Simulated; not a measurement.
# 1T-PbClBr bilayer (AA) in a perpendicular field

Wanted: the out-of-plane response of the 1T-PbClBr bilayer (AA). A positive field points along +c.

Main program and level: unnamed code; plane-wave DFT, PBE-D3(BJ), built-in PAW, in the first sound run; inputs show where later runs differ.

## (1) The structure

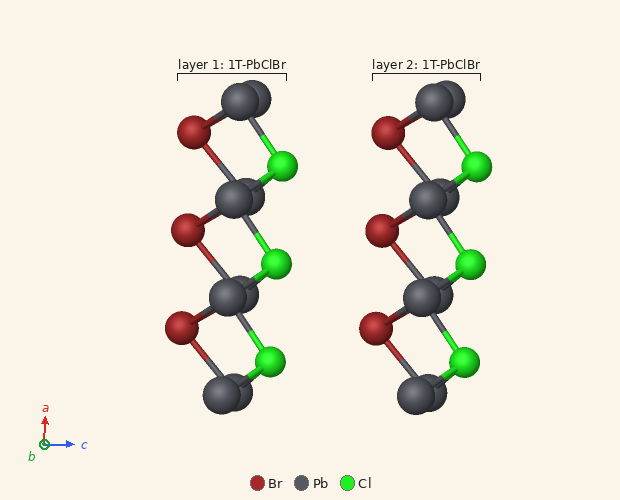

Start, viewed from the side, with the c axis across the page; bromine red, lead dark grey, chlorine green. 3×1×1 cells are drawn. Some periodic images of atoms are drawn too.

The cell holds 6 atoms: 2 Br, 2 Pb and 2 Cl. Its edges and angles: a = 3.500 Å, b = 3.500 Å, c = 49.234 Å, α = 90.0°, β = 90.0°, γ = 120.0°. Regions: layer 1: 1T-PbClBr, 3 atoms (1 Br, 1 Pb and 1 Cl); layer 2: 1T-PbClBr, 3 atoms (1 Br, 1 Pb and 1 Cl). Vacuum lies along c.

## (2) Relaxing the slab

The starting cell is a guess, so the in-plane lattice and the atoms are relaxed first, with the slab cut off from its images along the normal.

input.yaml

```yaml
crystal:
  lattice:
    - [3.499742, 0.0, 0.0]
    - [-1.749871, 3.0308654787, 0.0]
    - [0.0, 0.0, 49.2336116188]
  atoms:
    - { symbol: Br, position: [0.6666666667, 0.3333333333, 0.4072421125] }
    - { symbol: Pb, position: [0.0, 0.0, 0.4407017039] }
    - { symbol: Cl, position: [0.3333333333, 0.6666666667, 0.4680096595] }
    - { symbol: Br, position: [0.6666666667, 0.3333333333, 0.5319903405] }
    - { symbol: Pb, position: [0.0, 0.0, 0.565449932] }
    - { symbol: Cl, position: [0.3333333333, 0.6666666667, 0.5927578875] }
  periodic: [true, true, false]
kpoints:
  mp_grid: { grid: [12, 12, 1] }
hamiltonian:
  xc: pbe
  dispersion: d3bj
scf:
  occupations: { method: fermi_dirac, width: 0.05 }
  convergence: { dr2_threshold: 1.0e-09 }
relax:
  f_tol: 0.004
  max_steps: 90
  cell: {}
output:
  write_potential: true
  write_density: true
  volumetric_format: npy
```

Started as:

```sh
$ dft run input.yaml --threads 4 --pin off --max-ram 6144MiB --backend cpu --events-out ev --progress --plain --runs-dir out
```

Numbers of over 12 decimals in the logs are rounded to 6 here.

Output:

```text
Warning: relax.cell: scf.convergence.dr2_threshold = 1e-9 eV is looser than the 1.63891844149e-10 eV advised for a relaxation that steers and ends on the stress (1e-10 eV for each atom of the cell: 6, times the square of relax.cell.stress_2d_tol = 0.05 N/m over 19.1 Å (the atoms' height at the walk's start and 5 Å past either face), 2.613e-2 GPa, over a crystal's default 0.05). What an SCF threshold leaves in a stress goes as its square root, and in the free energy as the threshold itself, and one threshold admits the most on a small cell: [figures from the program's tests cut] Set scf.convergence.dr2_threshold to 1.63891844149e-10 eV or tighter. [rest of the remark cut]
Engine: dft, x86_64-unknown-linux-gnu
Pseudopotentials: kind: paw
Pseudopotential: Br, paw, valence charge 7, recommended cutoff 420 eV (normal), Br.paw
Pseudopotential: Pb, paw, valence charge 14, recommended cutoff 420 eV (normal), Pb.paw
Pseudopotential: Cl, paw, valence charge 7, recommended cutoff 420 eV (normal), Cl.paw
Functional definition: PBE
  parameter kappa = 0.804
  parameter beta = 0.066725
  exchange = pbe_x(kappa = kappa, mu = beta*pi^2/3)
  correlation = pbe_c(beta = beta)
Crystal: 6 atoms, lattice volume = 522.233 Å³
Basis set: ecut = 420 eV, 10179 PW (Γ), exchange–correlation on 48×48×720 points (8 copies of the dense FFT grid, shifted against one another)
Bands: 34, of which v1, the nominal top of the filled ones, is band 28 counted from 1 (27 counted from 0)
Symmetry: 6 space group operations
Space group: P3m1 (ITA 156), of the structure as read, at distance tolerance 8.1e-5 Å
k-points: 19 of 144 (time reversal used)
Non-local potential: Br, projectors of the file, l = 0: 2, l = 1: 2, l = 2: 2
Non-local potential: Pb, projectors of the file, l = 0: 2, l = 1: 2, l = 2: 2, l = 3: 2
Non-local potential: Cl, projectors of the file, l = 0: 2, l = 1: 2, l = 2: 2
PAW form: soft (Blöchl's): semilocal exchange-correlation on the pseudo side does not see the compensation charge
PAW one-centre angular grid: Br, 110 points (default); XC on 64 Gauss nodes
PAW one-centre angular grid: Pb, 590 points (default); XC on 64 Gauss nodes
PAW one-centre angular grid: Cl, 110 points (default); XC on 64 Gauss nodes
Initial density: superposition of atomic densities (neutral atoms: chi_scale 0, normalization atom), corrected by the library's trained network
Initial wavefunctions: pseudopotential atomic-orbital guess
Functional: x = pbe(κ = 0.804, μ = 0.219515), c = pbe(β = 0.066725)
SCF iter   1: F=—  HF=-31536.548643 eV  |F-HF|=—  |Δ(HF+E_count)|=         —  Δρ=1.99e-3  dr2=4.66e-2  ethr=1.77e-3  ⟨swp⟩=22.6  Hψ=6595  notcnv=0  defer=1
preconditioner: auto → Resta (q_TF=auto, 1.881 Å⁻¹)  ε∞=1.6  [insulator: Δε(μ)=1.986 eV  Ē_g=15.212 eV  σ=0.050 eV  W_gap=1.00  n_scr=28 (ndim 8)  ℏωp=12.2 eV  f_vac=0.739  D(μ)=0.00/eV (n_scr^D=0)  ε∞_Penn≈1.6  vacuum switching on, ρ_ref=1.7e-2 e/Å³]
SCF iter   2: F=—  HF=-31536.540676 eV  |F-HF|=—  |Δ(HF+E_count)|=   7.97e-3  Δρ=1.26e-3  dr2=3.92e-2  ethr=8.33e-5  ⟨swp⟩=4.6  Hψ=2014  notcnv=0  defer=29
SCF iter   3: F=—  HF=-31536.538597 eV  |F-HF|=—  |Δ(HF+E_count)|=   2.08e-3  Δρ=9.38e-4  dr2=1.87e-2  ethr=7.00e-5  ⟨swp⟩=4.1  Hψ=1461  notcnv=0  defer=28
SCF iter   4: F=—  HF=-31536.536941 eV  |F-HF|=—  |Δ(HF+E_count)|=   1.66e-3  Δρ=4.42e-4  dr2=2.30e-3  ethr=3.34e-5  ⟨swp⟩=2.4  Hψ=985  notcnv=0  defer=26
SCF iter   5: F=—  HF=-31536.536997 eV  |F-HF|=—  |Δ(HF+E_count)|=   5.66e-5  Δρ=1.37e-4  dr2=3.13e-4  ethr=4.11e-6  ⟨swp⟩=3.1  Hψ=1278  notcnv=0  defer=26
SCF iter   6: F=—  HF=-31536.537025 eV  |F-HF|=—  |Δ(HF+E_count)|=   2.81e-5  Δρ=6.40e-5  dr2=6.69e-5  ethr=5.59e-7  ⟨swp⟩=3.4  Hψ=1323  notcnv=0  defer=26
SCF iter   7: F=—  HF=-31536.537034 eV  |F-HF|=—  |Δ(HF+E_count)|=   8.64e-6  Δρ=3.10e-5  dr2=7.08e-6  ethr=1.19e-7  ⟨swp⟩=2.8  Hψ=1057  notcnv=0  defer=26
SCF iter   8: F=—  HF=-31536.537041 eV  |F-HF|=—  |Δ(HF+E_count)|=   6.66e-6  Δρ=7.28e-6  dr2=3.32e-7  ethr=1.26e-8  ⟨swp⟩=3.2  Hψ=1434  notcnv=0  defer=26
SCF iter   9: F=—  HF=-31536.537088 eV  |F-HF|=—  |Δ(HF+E_count)|=   4.70e-5  Δρ=2.47e-6  dr2=5.79e-8  ethr=5.92e-10  ⟨swp⟩=3.3  Hψ=1480  notcnv=0  defer=26
SCF iter  10: F=—  HF=-31536.537088 eV  |F-HF|=—  |Δ(HF+E_count)|=   2.46e-8  Δρ=5.93e-7  dr2=4.94e-9  ethr=1.03e-10  ⟨swp⟩=3.6  Hψ=1434  notcnv=0  defer=26
SCF iter  11: F=-31536.537088 eV  HF=-31536.537088 eV  |F-HF|=2.18e-10  |Δ(HF+E_count)|=  4.58e-10  Δρ=1.85e-7  dr2=3.90e-10  ethr=1.79e-12  ⟨swp⟩=14.0  Hψ=6542  notcnv=0
SCF 1 converged in 11 iterations: F = -31536.537088 eV  dr2 = 3.90e-10
  greatest PAW one-centre occupation: 0.985 electrons in one spin orbital (limit 2), on the Pb atom at site 4 (counted from 0), in its partial waves of l = 2
relax step   1: F+E_penalty+E_count = -31536.53708765 eV  Δ(F+E_penalty+E_count) = +0.000e0 eV  max|allowed force component| = 6.775e0 eV/Å  Δτ_max = 0.0000 Å  P = +64.996 N/m  Ω = 522.233 Å³  fix = [c, alpha, beta]  reactions: c +0.000 N/m  (11 SCF iters, accepted)
Crystal: 6 atoms, lattice volume = 545.341 Å³
Basis set: ecut = 420 eV, 10515 PW (Γ), exchange–correlation on 48×48×720 points (8 copies of the dense FFT grid, shifted against one another)
Initial density: handed on by an earlier stage of this run
Initial wavefunctions: those handed on with the density
iter 1 solved again at ethr=5.44e-4 eV; its pass at ethr=3.10e-3 eV (dr2=3.04e-1 eV) is discarded
SCF iter   1: F=—  HF=-31541.565256 eV  |F-HF|=—  |Δ(HF+E_count)|=         —  Δρ=4.04e-3  dr2=3.01e-1  ethr=5.44e-4  ⟨swp⟩=2.1  Hψ=5519  notcnv=0
preconditioner: auto → Resta (q_TF=auto, 1.867 Å⁻¹)  ε∞=1.7  [insulator: Δε(μ)=2.319 eV  Ē_g=14.400 eV  σ=0.050 eV  W_gap=1.00  n_scr=28 (ndim 8)  ℏωp=11.9 eV  f_vac=0.732  D(μ)=0.00/eV (n_scr^D=0)  ε∞_Penn≈1.7  vacuum switching on, ρ_ref=1.5e-2 e/Å³]
SCF iter   2: F=—  HF=-31541.501282 eV  |F-HF|=—  |Δ(HF+E_count)|=   6.40e-2  Δρ=1.73e-3  dr2=6.19e-2  ethr=5.37e-4  ⟨swp⟩=4.5  Hψ=1411  notcnv=0  defer=1
SCF iter   3: F=—  HF=-31541.497208 eV  |F-HF|=—  |Δ(HF+E_count)|=   4.07e-3  Δρ=1.14e-3  dr2=3.34e-2  ethr=1.11e-4  ⟨swp⟩=4.1  Hψ=1366  notcnv=0  defer=31
SCF iter   4: F=—  HF=-31541.493831 eV  |F-HF|=—  |Δ(HF+E_count)|=   3.38e-3  Δρ=6.61e-4  dr2=1.58e-3  ethr=5.96e-5  ⟨swp⟩=3.5  Hψ=957  notcnv=0  defer=30
SCF iter   5: F=—  HF=-31541.494423 eV  |F-HF|=—  |Δ(HF+E_count)|=   5.93e-4  Δρ=2.35e-4  dr2=5.02e-4  ethr=2.82e-6  ⟨swp⟩=3.4  Hψ=1560  notcnv=0  defer=26
SCF iter   6: F=—  HF=-31541.494513 eV  |F-HF|=—  |Δ(HF+E_count)|=   8.91e-5  Δρ=1.14e-4  dr2=3.89e-4  ethr=8.96e-7  ⟨swp⟩=3.5  Hψ=1374  notcnv=0  defer=24
[...]
relax step   7: F+E_penalty+E_count = -31545.38634895 eV  Δ(F+E_penalty+E_count) = -1.001e-3 eV  max|allowed force component| = 3.093e-2 eV/Å  Δτ_max = 0.0062 Å  P = -0.079 N/m  Ω = 760.545 Å³  energy of the carried Pulay correction = -7.559e-3 eV  fix = [c, alpha, beta]  reactions: c -0.000 N/m  (8 SCF iters, accepted)
relax step   8: F+E_penalty+E_count = -31545.38659795 eV  Δ(F+E_penalty+E_count) = -2.490e-4 eV  max|allowed force component| = 1.246e-3 eV/Å  Δτ_max = 0.0063 Å  P = -0.001 N/m  Ω = 760.969 Å³  energy of the carried Pulay correction = -7.570e-3 eV  fix = [c, alpha, beta]  reactions: c -0.000 N/m  (8 SCF iters, accepted)
relax step   9: F+E_penalty+E_count = -31545.48701094 eV  Δ(F+E_penalty+E_count) = -1.004e-1 eV  max|allowed force component| = 1.766e-3 eV/Å  Δτ_max = 0.0000 Å  P = +1.517 N/m  Ω = 760.969 Å³  fix = [c, alpha, beta]  reactions: c +0.000 N/m  stress off target by 1.52e0 N/m on what of the cell is left free  SCF on the basis re-selected at this cell (its energy is not comparable with the rows above)  (9 SCF iters)
relax step  10: F+E_penalty+E_count = -31545.52227644 eV  Δ(F+E_penalty+E_count) = -3.527e-2 eV  max|allowed force component| = 7.419e-3 eV/Å  Δτ_max = 0.0776 Å  P = +0.750 N/m  Ω = 785.437 Å³  energy of the carried Pulay correction = -4.800e-4 eV  fix = [c, alpha, beta]  reactions: c +0.000 N/m  (10 SCF iters, accepted)
relax step  11: F+E_penalty+E_count = -31545.53635006 eV  Δ(F+E_penalty+E_count) = -1.407e-2 eV  max|allowed force component| = 3.467e-2 eV/Å  Δτ_max = 0.1094 Å  P = +0.060 N/m  Ω = 815.303 Å³  energy of the carried Pulay correction = -1.087e-3 eV  fix = [c, alpha, beta]  reactions: c +0.000 N/m  (10 SCF iters, accepted)
relax step  12: F+E_penalty+E_count = -31545.53712936 eV  Δ(F+E_penalty+E_count) = -7.793e-4 eV  max|allowed force component| = 7.561e-3 eV/Å  Δτ_max = 0.0206 Å  P = -0.022 N/m  Ω = 815.879 Å³  energy of the carried Pulay correction = -1.099e-3 eV  fix = [c, alpha, beta]  reactions: c -0.000 N/m  (9 SCF iters, accepted)
relax step  13: F+E_penalty+E_count = -31545.53736276 eV  Δ(F+E_penalty+E_count) = -2.334e-4 eV  max|allowed force component| = 2.481e-3 eV/Å  Δτ_max = 0.0143 Å  P = -0.000 N/m  Ω = 815.812 Å³  energy of the carried Pulay correction = -1.097e-3 eV  fix = [c, alpha, beta]  reactions: c -0.000 N/m  (8 SCF iters, accepted)
relax step  14: F+E_penalty+E_count = -31545.53739656 eV  Δ(F+E_penalty+E_count) = -3.379e-5 eV  max|allowed force component| = 3.717e-4 eV/Å  Δτ_max = 0.0118 Å  P = +0.001 N/m  Ω = 816.376 Å³  energy of the carried Pulay correction = -1.109e-3 eV  fix = [c, alpha, beta]  reactions: c +0.000 N/m  (7 SCF iters, accepted)
iter 1 solved again at ethr=2.04e-7 eV; its pass at ethr=3.10e-3 eV (dr2=1.14e-4 eV) is discarded
SCF iter   1: F=—  HF=-31545.538074 eV  |F-HF|=—  |Δ(HF+E_count)|=         —  Δρ=3.58e-5  dr2=1.92e-6  ethr=2.04e-7  ⟨swp⟩=6.1  Hψ=7430  notcnv=0
preconditioner: auto → Resta (q_TF=auto, 1.746 Å⁻¹)  ε∞=1.5  [insulator: Δε(μ)=2.775 eV  Ē_g=13.145 eV  σ=0.050 eV  W_gap=1.00  n_scr=80 (ndim 8)  ℏωp=9.7 eV  f_vac=0.744  D(μ)=0.00/eV (n_scr^D=0)  ε∞_Penn≈1.5  vacuum switching on, ρ_ref=1.3e-2 e/Å³]
SCF iter   2: F=—  HF=-31545.538339 eV  |F-HF|=—  |Δ(HF+E_count)|=   2.65e-4  Δρ=1.69e-5  dr2=3.50e-7  ethr=3.42e-9  ⟨swp⟩=2.7  Hψ=1414  notcnv=0
SCF iter   3: F=—  HF=-31545.538382 eV  |F-HF|=—  |Δ(HF+E_count)|=   4.28e-5  Δρ=3.11e-6  dr2=2.05e-8  ethr=6.26e-10  ⟨swp⟩=2.9  Hψ=1327  notcnv=0
SCF iter   4: F=—  HF=-31545.538385 eV  |F-HF|=—  |Δ(HF+E_count)|=   3.44e-6  Δρ=5.66e-7  dr2=5.99e-9  ethr=3.67e-11  ⟨swp⟩=3.1  Hψ=1341  notcnv=0
SCF iter   5: F=-31545.538385 eV  HF=-31545.538385 eV  |F-HF|=2.10e-9  |Δ(HF+E_count)|=   8.23e-8  Δρ=1.72e-7  dr2=7.67e-10  ethr=1.79e-12  ⟨swp⟩=12.3  Hψ=6077  notcnv=0
SCF 15 converged in 5 iterations: F = -31545.538385 eV  dr2 = 7.67e-10
relax step  15: F+E_penalty+E_count = -31545.53838515 eV  Δ(F+E_penalty+E_count) = -9.886e-4 eV  max|allowed force component| = 4.182e-4 eV/Å  Δτ_max = 0.0000 Å  P = -0.003 N/m  Ω = 816.376 Å³  fix = [c, alpha, beta]  reactions: c -0.000 N/m  stress off target by 3.27e-3 N/m on what of the cell is left free  SCF on the basis re-selected at this cell (its energy is not comparable with the rows above)  (5 SCF iters)
basis re-selected at this cell: Δ(F+E_penalty+E_count) = -9.886e-4 eV, ΔP = -0.004 N/m vs the last step (what re-selecting the basis moved, of the pressure what is left beyond the Pulay correction that the steps carried, after the strain that the cell walked since its last selection, with what the two solves' SCF thresholds leave and, on support functions, any second-order correction that the steps lacked; it is no m [...]
WARN: The output density's exchange-correlation potential varies sharply where the density is thin. Do not read a vacuum level from v_tot or v_xc, or from such a field of the output density. On a cell that repeats whose density bears no net charge and no dipole along the vacuum's axis use v_es (v_loc + v_h of the components); under efield.dipole_correction with no amplitude use v_es + v_field, which holds any externa [...]
SCF converged after 5 iterations
Free energy (F): -31545.538385 eV
Harris-Foulkes:  -31545.538385 eV  (|F-HF|=2.10e-9)
Internal energy: -31545.538385 eV  (E = F + TS)
E sigma→0 (E₀):  -31545.538385 eV
Fermi energy:    -5.606922 eV
--- Per-component energies (eV) ---
  E_band       = -876.726649
  E_kinetic    = 1159.110432
  E_local      = -150261.575277  (includes V_loc(G=0)·N_el)
  E_nonlocal   = 897.464809
  E_hartree    = 74358.770210
  E_xc         = -1184.830872
  E_vxc        = -715.257449  (∫ρ·V_xc dr)
  E_paw        = -26615.863547  (= ΣΔE_a)
  E_vpaw       = -674.014037  (= ΣTr[D̂ρ^β])
  E_aug_tail   = 0.000273  (compensation charges beyond the density's cutoff)
  E_ewald      = 70102.543907
  E_disp       = -1.158320  (pairwise vdW)
  E_smearing   = -0.000000  (= −TS)
  E_closure    = 0.000000  (closes the sum)
  Σ components = -31545.538385   (vs F -31545.538385, Δ=0.00e0)
--- Forces (eV/Å), atoms counted from 1 ---
  atom   1  Br     0.00000000     0.00000000     0.00019462
  atom   2  Pb     0.00000000     0.00000000    -0.00007113
  atom   3  Cl     0.00000000    -0.00000000    -0.00041810
  atom   4  Br    -0.00000000     0.00000000     0.00033373
  atom   5  Pb    -0.00000000     0.00000000     0.00003580
  atom   6  Cl     0.00000000    -0.00000000    -0.00007418
  max |Σ_I F_I| component: 7.45e-7 eV/Å
--- 2D stress c σ (N/m, compression-positive) ---
       -0.003274       0.000000      -0.000000
        0.000000      -0.003274       0.000000
       -0.000000       0.000000      -0.000000
  P = ½ c Tr σ = -0.0033 N/m
--- Band table (eV; the first three rows and the last of 19) ---
  k-point 0: bands = [... 24 lower, -7.9574, -7.9574, -7.7444, -7.2934, -4.2733, -4.1006, -2.6024, -2.6024, ... 2 higher]
  k-point 1: bands = [... 24 lower, -7.9715, -7.9589, -7.5784, -7.2835, -4.0935, -3.9404, -2.6851, -2.6085, ... 2 higher]
  k-point 2: bands = [... 24 lower, -7.9664, -7.9437, -7.3808, -7.2696, -3.7375, -3.5815, -2.8515, -2.6227, ... 2 higher]
  k-point 18: bands = [... 24 lower, -8.0511, -7.9521, -7.2881, -7.0489, -2.5318, -2.3734, -2.2258, -2.1581, ... 2 higher]
--- Relaxed structure (13 steps of the walk, 13 accepted, 2 SCFs on fresh bases) ---
  F+E_penalty+E_count = -31545.53838515 eV   max|allowed force component| = 4.182e-4 eV/Å   (the final SCF, on the basis selected at the relaxed cell)
  cell:  # Å, volume = 816.3759 Å³
    - [4.375714, 0, 0]
    - [-2.187857, 3.789480, 0]
    - [0, 0, 49.2336116188]
  atoms:
    - { symbol: Br, position: [0.666667, 0.333333, 0.406635] }
    - { symbol: Pb, position: [0, 0, 0.441585] }
    - { symbol: Cl, position: [0.333333, 0.666667, 0.471378] }
    - { symbol: Br, position: [0.666667, 0.333333, 0.528968] }
    - { symbol: Pb, position: [0, 0, 0.563769] }
    - { symbol: Cl, position: [0.333333, 0.666667, 0.593817] }
```

Run time: 1.7 min. Hardware: 4 threads of AMD EPYC 9R14 (Zen 4), shared host; peak memory 1.4 GiB.

Relaxation path:

```
step  energy less that of the first step (eV)  largest force component (eV/Å)  volume (Å³)
   1                                   0.0000                          6.7747       522.23
   2                                  -4.9574                          3.7098       545.34
   3                                  -7.3489                          1.3041       586.93
   4                                  -8.3032                          0.4194       642.96
   5                                  -8.7227                          0.0573       700.67
   6                                  -8.8483                          0.0648       761.51
   7                                  -8.8493                          0.0309       760.55
   8                                  -8.8495                          0.0012       760.97
  9*                                  -8.9499                          0.0018       760.97
  10                                  -8.9852                          0.0074       785.44
  11                                  -8.9993                          0.0347       815.30
  12                                  -9.0000                          0.0076       815.88
  13                                  -9.0003                          0.0025       815.81
  14                                  -9.0003                          0.0004       816.38
 15*                                  -9.0013                          0.0004       816.38
```

Relaxation steps marked * repeat the geometry before them on a plane-wave basis chosen anew for their cell, so energy and pressure can jump there.

The run keeps the 6 symmetry operations that it works with, so distortions that break them were not tested.

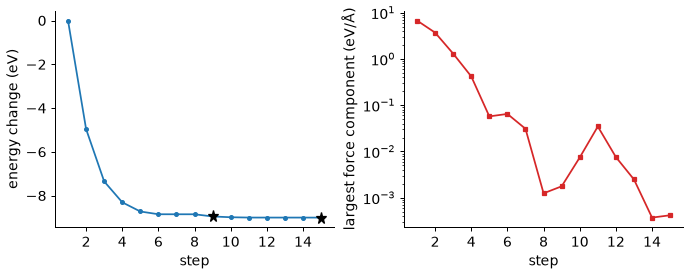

Energy and largest force along the relaxation. Stars mark steps on a basis chosen anew.

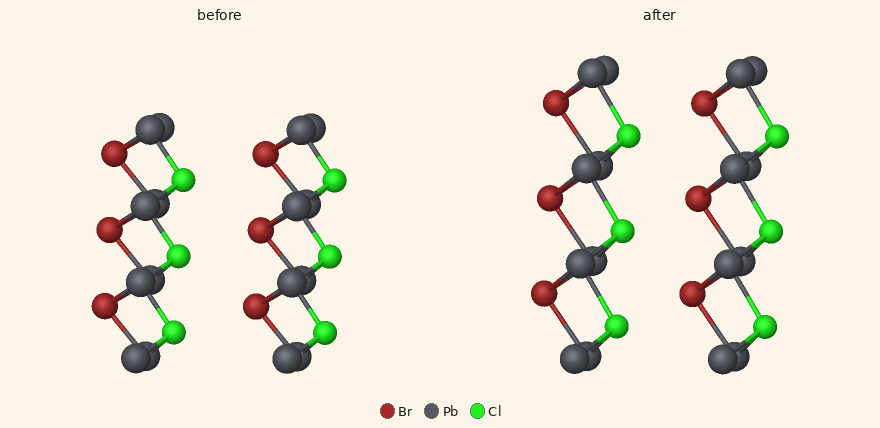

Before and after, at one scale.

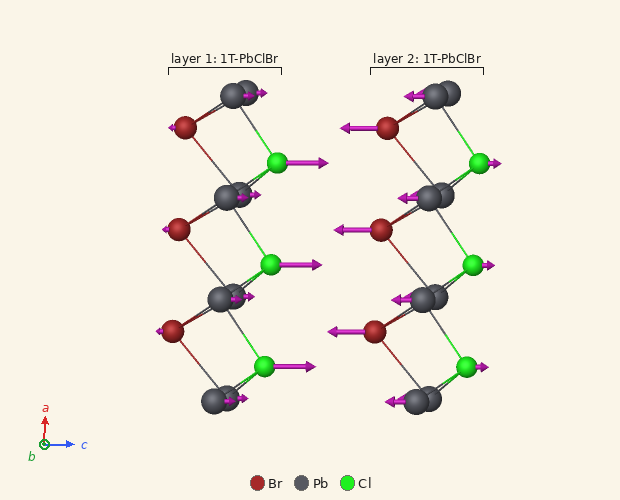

Displacements in the relaxation, exaggerated, measured against the changing cell; the longest in the cell stands for 0.17 Å. 3×1×1 cells are drawn. Some periodic images of atoms are drawn too.

| cell as run | before | after | change |
| --- | --- | --- | --- |
| a (Å) | 3.500 | 4.376 | +25.0 % |
| b (Å) | 3.500 | 4.376 | +25.0 % |

The atoms that moved most (Å, along periodic axes as changes of fractional coordinates times the final cell, across vacuum about the mean position):

```csv
atom,dx,dy,dz,length
Cl3,0.000,0.000,0.166,0.166
Br4,0.000,0.000,-0.149,0.149
Pb5,0.000,0.000,-0.083,0.083
Cl6,0.000,0.000,0.052,0.052
Pb2,0.000,0.000,0.043,0.043
Br1,0.000,0.000,-0.030,0.030
```

The relaxed structure:

```xyz
6
Lattice="4.3757 0.0000 0.0000 -2.1879 3.7895 0.0000 0.0000 0.0000 49.2336" Properties=species:S:1:pos:R:3
Br    2.1879    1.2632   20.0201
Pb    0.0000    0.0000   21.7408
Cl    0.0000    2.5263   23.2076
Br    2.1879    1.2632   26.0430
Pb    0.0000    0.0000   27.7564
Cl    0.0000    2.5263   29.2357
```

This step gave:

* gap on the k-mesh: 2.776 eV

The lattice constant a goes from 3.500 to 4.376 Å.

(Part 1 of 4 ends here.)

[Logs are printed without paths, hosts, clocks, repeated set-up lines and the standing remarks that a program may print on its own settings, such as how far it seeks lower states.]

[Hosts, paths, dates, database ids (printed as entryN), source tags and the programs' standing remarks are cut or masked in the printed files.]

[Maps of the electrostatic potential energy from the program leave out the sawtooth potential of an applied field or a dipole correction, so their vacuum need not be flat; planar profiles and work functions include it.]
